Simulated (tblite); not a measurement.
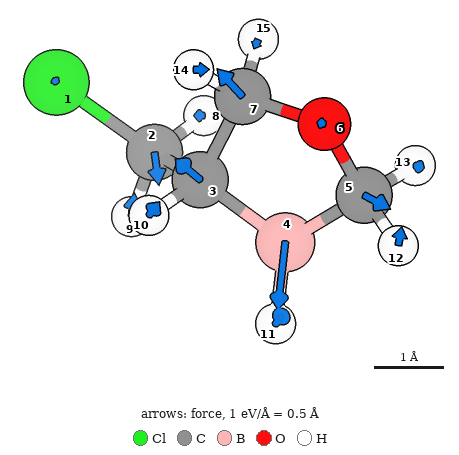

Starting geometry of C4H8BClO with the computed forces as blue arrows. Style: ball-and-stick. Shown at a tilt.

Level of theory: GFN2-xTB geometry optimisation, gas phase (tblite). 

> What follows when this structure is relaxed?

It isn't relaxed: the largest force vector, on B4, is 2.48 eV/Å. The final displacements have little in common with the starting forces (cosine between the two patterns 0.30). After 80 geometry steps the energy has fallen by 12.5 kcal/mol. The atom that moves furthest after the best rigid fit is H11 (0.75 Å). By element the largest moves are H 0.75 Å, C 0.19 Å, Cl 0.15 Å, O 0.09 Å, B 0.08 Å. Near-neighbour distances that change, for instance: C2–C3 1.552 → 1.516 Å, C3–B4 1.547 → 1.582 Å, B4–H11 1.193 → 1.162 Å, C2–H9 1.118 → 1.089 Å. Among the angles between lasting bonds that change: C3–B4–H11 118.5° → 128.5°, C5–B4–H11 118.7° → 127.5°, C2–C3–B4 111.7° → 118.5°.

Cost: the GFN2-xTB geometry optimisation behind this (15 atoms in its input) took 0.39 s of wall time on one thread of Arm Neoverse V2, with a peak memory of 0.18 GiB. The host was shared with other jobs, which can slow a run.
